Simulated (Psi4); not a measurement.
CH5AlF: single-point calculation

- system: CH5AlF, multiplicity 2
- method: PBE0/cc-pVDZ, UKS, dispersion D4 (Psi4 1.11)

The geometry was optimised with PBE0/cc-pVDZ.

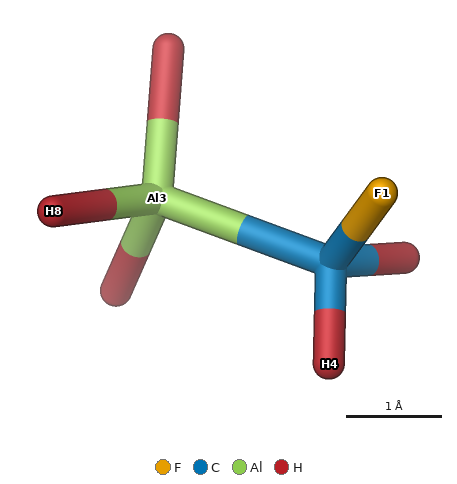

*The structure as given in the input (stick view, seen at a tilt; atoms are numbered from 1 in the order of the input). Sticks mark near contacts.*

Summary

```tsv
quantity	value
outcome	converged
total energy	−382.975871 hartree
dispersion energy	−0.003089 hartree
basis functions	71
⟨S²⟩	0.756
dipole moment	3.85 D
hardware	1 thread of AMD EPYC (Zen 5), 176 GiB of memory available, shared host
wall time	15 s
peak memory	0.59 GiB
```

Input (calc.py)
```python
import psi4

psi4.set_memory(1600000000)
psi4.set_num_threads(1)
psi4.set_output_file('output.dat', False)

m = psi4.geometry("""
0 2
F
C 1 1.42616
Al 2 2.049423 1 113.56118
H 2 1.111805 1 106.12151 3 -124.18701
H 2 1.111808 4 105.26433 1 112.24123
H 3 1.649699 2 109.84997 4 -178.40409
H 3 1.658245 6 110.37778 2 -116.03075
H 3 1.649696 6 110.66644 7 -122.48976
""")

psi4.set_options({
    'reference': 'uks',
})

energy_value = psi4.energy('pbe0-d4/cc-pVDZ')
print('E =', round(energy_value, 9))
```

Launched with:
```bash
python calc.py
```

Output
```
Psi4 1.11 release

   => Loading Basis Set <=

    Name: CC-PVDZ
    Role: ORBITAL
    Keyword: BASIS

   => PBE0-D4(BJ,EEQ)ATM: Empirical Dispersion <=

        a1 =       0.400856
        a2 =       5.029288
       alp =      16.000000
        s6 =       1.000000
        s8 =       1.200655
        s9 =       1.000000
        ga =       3.000000
        gc =       2.000000
        wf =       6.000000

         ---------------------------------------------------------
                                   SCF
                              UKS Reference
                        1 Threads,   1525 MiB Core
         ---------------------------------------------------------

  ==> Geometry <==

    Molecular point group: c1
    Full point group: C1

    Geometry (in Angstrom), charge = 0, multiplicity = 2:

       Center              X                  Y                   Z               Mass
    ------------   -----------------  -----------------  -----------------  -----------------
         F           -0.000005885638     0.897616476114    -1.407495644816    18.998403162730
         C           -0.000005885638     0.897616476114     0.018664355184    12.000000000000
         AL          -0.000005885638    -0.980953855559     0.837876258103    26.981538530000
         H           -0.883532875400     1.497768016708     0.327385175200     1.007825032230
         H            0.883695693853     1.497507744698     0.327402129266     1.007825032230
         H            1.356841899876    -1.795332061359     0.371765739594     1.007825032230
         H            0.000158468347    -0.750923856789     2.480088988744     1.007825032230
         H           -1.356824587270    -1.795516624722     0.372014263074     1.007825032230

  Running in c1 symmetry.

  Rotational constants: A =      0.84406  B =      0.14483  C =      0.13400 [cm^-1]
  Rotational constants: A =  25304.25723  B =   4341.74651  C =   4017.22911 [MHz]
  Nuclear repulsion =   98.140385887567362

  Charge       = 0
  Multiplicity = 2
  Electrons    = 33
  Nalpha       = 17
  Nbeta        = 16

  ==> Algorithm <==

  SCF Algorithm Type is DF.
  DIIS enabled.
  MOM disabled.
  Fractional occupation disabled.
  Guess Type is SAD.
  Energy threshold   = 1.00e-06
  Density threshold  = 1.00e-06
  Integral threshold = 1.00e-12

  ==> Primary Basis <==

  Basis Set: CC-PVDZ
    Blend: CC-PVDZ
    Number of shells: 35
    Number of basis functions: 71
    Number of Cartesian functions: 74
    Spherical Harmonics?: true
    Max angular momentum: 2

  ==> DFT Potential <==

   => LibXC <=

    Version 7.1.2

   => Composite Functional: PBE0-D4BJEEQATM <=

    PBE0-d4bjeeqatm Hyb-GGA Exchange-Correlation Functional

    Deriv               =              1
    GGA                 =           TRUE
    Meta                =          FALSE

    Exchange Hybrid     =           TRUE
    MP2 Hybrid          =          FALSE

   => Exchange Functionals <=

    0.7500   Perdew, Burke & Ernzerhof

   => Exact (HF) Exchange <=

    0.2500               HF

   => Correlation Functionals <=

    1.0000   Perdew, Burke & Ernzerhof

   => LibXC Density Thresholds  <==

    XC_HYB_GGA_XC_PBEH:  1.00E-15

   => Molecular Quadrature <=

    Radial Scheme          =       TREUTLER
    Pruning Scheme         =           NONE
    Nuclear Scheme         =       TREUTLER

    Blocking Scheme        =         OCTREE
    BS radius alpha        =              1
    Pruning alpha          =              1
    Radial Points          =             75
    Spherical Points       =            302
    Total Points           =         174491
    Total Blocks           =           1379
    Max Points             =            256
    Max Functions          =             71
    Weights Tolerance      =       1.00E-15

   => Loading Basis Set <=

    Name: (CC-PVDZ AUX)
    Role: JKFIT
    Keyword: DF_BASIS_SCF

  ==> Integral Setup <==

  DFHelper Memory: AOs need 0.016 GiB; user supplied 0.805 GiB.
  SCF_SUBTYPE=INCORE selected. In-core MEM_DF algorithm will be used.
  Using in-core AOs.

  ==> MemDFJK: Density-Fitted J/K Matrices <==

    J tasked:                   Yes
    K tasked:                   Yes
    wK tasked:                   No
    Memory [MiB]:               824
    Algorithm:                 Core
    Schwarz Cutoff:           1E-12
    Mask sparsity (%):       0.7935
    Fitting Condition:        1E-10

   => Auxiliary Basis Set <=

  Basis Set: (CC-PVDZ AUX)
    Blend: CC-PVDZ-JKFIT
    Number of shells: 129
    Number of basis functions: 367
    Number of Cartesian functions: 417
    Spherical Harmonics?: true
    Max angular momentum: 3

  Cached 100.0% of DFT collocation blocks in 0.313 [GiB].

  Minimum eigenvalue in the overlap matrix is 1.4736550681E-02.
  Reciprocal condition number of the overlap matrix is 3.1788688189E-03.
    Using symmetric orthogonalization.

  ==> Pre-Iterations <==

  SCF Guess: Superposition of Atomic Densities via on-the-fly atomic UHF (no occupation information).

   -------------------------
    Irrep   Nso     Nmo
   -------------------------
     A         71      71
   -------------------------
    Total      71      71
   -------------------------

  ==> Iterations <==

                           Total Energy        Delta E     RMS |[F,P]|

   @DF-UKS iter SAD:  -382.34628118529918   -3.82346e+02   0.00000e+00
   @DF-UKS iter   1:  -382.84181646815620   -4.95535e-01   6.32579e-03 ADIIS/DIIS
   @DF-UKS iter   2:  -382.66782328639351    1.73993e-01   9.31333e-03 ADIIS/DIIS
   @DF-UKS iter   3:  -382.94470792162082   -2.76885e-01   1.83851e-03 ADIIS/DIIS
   @DF-UKS iter   4:  -382.92075993984190    2.39480e-02   3.63594e-03 ADIIS/DIIS
   @DF-UKS iter   5:  -382.94060765936052   -1.98477e-02   2.73639e-03 ADIIS/DIIS
   @DF-UKS iter   6:  -382.95603778732129   -1.54301e-02   2.10496e-03 ADIIS/DIIS
   @DF-UKS iter   7:  -382.97134691127246   -1.53091e-02   9.58106e-04 ADIIS/DIIS
   @DF-UKS iter   8:  -382.97569167113033   -4.34476e-03   2.05770e-04 ADIIS/DIIS
   @DF-UKS iter   9:  -382.97588587659436   -1.94205e-04   6.44392e-05 DIIS
   @DF-UKS iter  10:  -382.97591453557351   -2.86590e-05   3.43859e-05 DIIS
   @DF-UKS iter  11:  -382.97594205634226   -2.75208e-05   1.85385e-05 DIIS
   @DF-UKS iter  12:  -382.97596133039463   -1.92741e-05   2.20396e-05 DIIS
   @DF-UKS iter  13:  -382.97593472266834    2.66077e-05   2.28597e-05 DIIS
   @DF-UKS iter  14:  -382.97587352312468    6.11995e-05   2.70244e-05 DIIS
   @DF-UKS iter  15:  -382.97588052529414   -7.00217e-06   1.76640e-05 DIIS
   @DF-UKS iter  16:  -382.97584872524965    3.18000e-05   2.86624e-05 DIIS
   @DF-UKS iter  17:  -382.97584954458858   -8.19339e-07   2.51097e-05 DIIS
   @DF-UKS iter  18:  -382.97586241332442   -1.28687e-05   2.28261e-05 DIIS
   @DF-UKS iter  19:  -382.97586144703996    9.66284e-07   4.25633e-05 DIIS
   @DF-UKS iter  20:  -382.97587522739138   -1.37804e-05   2.10318e-05 DIIS
   @DF-UKS iter  21:  -382.97587022921715    4.99817e-06   7.12025e-06 DIIS
   @DF-UKS iter  22:  -382.97587014904269    8.01745e-08   7.82171e-06 DIIS
   @DF-UKS iter  23:  -382.97587054135329   -3.92311e-07   5.82906e-07 DIIS
  Energy and wave function converged.

  ==> Post-Iterations <==

   Electrons on quadrature grid:
      Nalpha   =   16.9999856519 ; deviation = -1.435e-05
      Nbeta    =   15.9999875081 ; deviation = -1.249e-05
      Ntotal   =   32.9999731599 ; deviation = -2.684e-05

   @Spin Contamination Metric:   6.376549080E-03
   @S^2 Expected:                7.500000000E-01
   @S^2 Observed:                7.563765491E-01
   @S   Expected:                5.000000000E-01
   @S   Observed:                5.000000000E-01

    Orbital Energies [Eh]
    ---------------------

    Alpha Occupied:

       1A    -56.158431     2A    -24.851735     3A    -10.394160
       4A     -4.175322     5A     -2.709525     6A     -2.702780
       7A     -2.702072     8A     -1.288242     9A     -0.781997
      10A     -0.568861    11A     -0.553843    12A     -0.543713
      13A     -0.437404    14A     -0.425062    15A     -0.359414
      16A     -0.305800    17A     -0.284924

    Alpha Virtual:

      18A      0.007057    19A      0.020127    20A      0.064856
      21A      0.072244    22A      0.079534    23A      0.110947
      24A      0.128917    25A      0.216977    26A      0.221510
      27A      0.229803    28A      0.253755    29A      0.278588
      30A      0.301175    31A      0.385410    32A      0.396275
      33A      0.406425    34A      0.500014    35A      0.536468
      36A      0.571133    37A      0.613887    38A      0.621783
      39A      0.745431    40A      0.783582    41A      0.803580
      42A      0.956019    43A      0.974415    44A      1.004442
      45A      1.129098    46A      1.260307    47A      1.275651
      48A      1.296058    49A      1.406283    50A      1.415427
      51A      1.450105    52A      1.470629    53A      1.515918
      54A      1.580987    55A      1.626695    56A      1.638320
      57A      1.644620    58A      1.719764    59A      1.730802
      60A      1.765754    61A      1.857400    62A      1.875106
      63A      1.976429    64A      2.281597    65A      2.358051
      66A      2.384007    67A      3.529624    68A      3.532822
      69A      3.686779    70A      3.723630    71A      3.939791

    Beta Occupied:

       1A    -56.157940     2A    -24.845896     3A    -10.383795
       4A     -4.174767     5A     -2.706464     6A     -2.702862
       7A     -2.701902     8A     -1.274625     9A     -0.754858
      10A     -0.553856    11A     -0.546357    12A     -0.501816
      13A     -0.417600    14A     -0.405056    15A     -0.287863
      16A     -0.279839

    Beta Virtual:

      17A     -0.234029    18A      0.020830    19A      0.028528
      20A      0.066638    21A      0.082281    22A      0.091248
      23A      0.116453    24A      0.142529    25A      0.222420
      26A      0.225444    27A      0.230531    28A      0.263957
      29A      0.289127    30A      0.307229    31A      0.393927
      32A      0.407116    33A      0.407796    34A      0.508577
      35A      0.546453    36A      0.589418    37A      0.618953
      38A      0.642974    39A      0.759985    40A      0.798289
      41A      0.807146    42A      0.966514    43A      0.990709
      44A      1.024372    45A      1.135032    46A      1.263426
      47A      1.286857    48A      1.315086    49A      1.422207
      50A      1.423490    51A      1.463861    52A      1.483889
      53A      1.532713    54A      1.590153    55A      1.637019
      56A      1.648042    57A      1.653018    58A      1.735218
      59A      1.743002    60A      1.774581    61A      1.868792
      62A      1.878719    63A      1.989563    64A      2.289295
      65A      2.368184    66A      2.393221    67A      3.545489
      68A      3.548341    69A      3.703666    70A      3.727090
      71A      3.948227

    Final Occupation by Irrep:
              A
    DOCC [    16 ]
    SOCC [     1 ]
    NA   [    17 ]
    NB   [    16 ]

  @DF-UKS Final Energy:  -382.97587054135329

   => Energetics <=

    Nuclear Repulsion Energy =             98.1403858875673620
    One-Electron Energy =                -724.9184115300176927
    Two-Electron Energy =                 271.0475612008775670
    DFT Exchange-Correlation Energy =     -27.2423175659432779
    Empirical Dispersion Energy =          -0.0030885338372613
    VV10 Nonlocal Energy =                  0.0000000000000000
    Total Energy =                       -382.9758705413532880

  UHF NO Occupations:
  HONO-2 :   15  A 1.9994746
  HONO-1 :   16  A 1.9977758
  HONO-0 :   17  A 1.0000000
  LUNO+0 :   18  A 0.0022242
  LUNO+1 :   19  A 0.0005254
  LUNO+2 :   20  A 0.0001504
  LUNO+3 :   21  A 0.0001272

Computation Completed

Properties will be evaluated at   0.000000,   0.000000,   0.000000 [a0]

Properties computed using the SCF density matrix

 Multipole Moments:

 ------------------------------------------------------------------------------------
     Multipole            Electronic (a.u.)      Nuclear  (a.u.)        Total (a.u.)
 ------------------------------------------------------------------------------------

 L = 1.  Multiply by 2.5417464519 to convert [e a0] to [Debye]
 Dipole X            :         -0.0002343            0.0003284            0.0000942
 Dipole Y            :          2.7110598           -1.1993142            1.5117456
 Dipole Z            :         -4.0982498            4.1868261            0.0885763
 Magnitude           :                                                    1.5143383

 ------------------------------------------------------------------------------------

	total time  =         13 seconds =       0.22 minutes
```

Standard output
```
E = -382.975870541
```
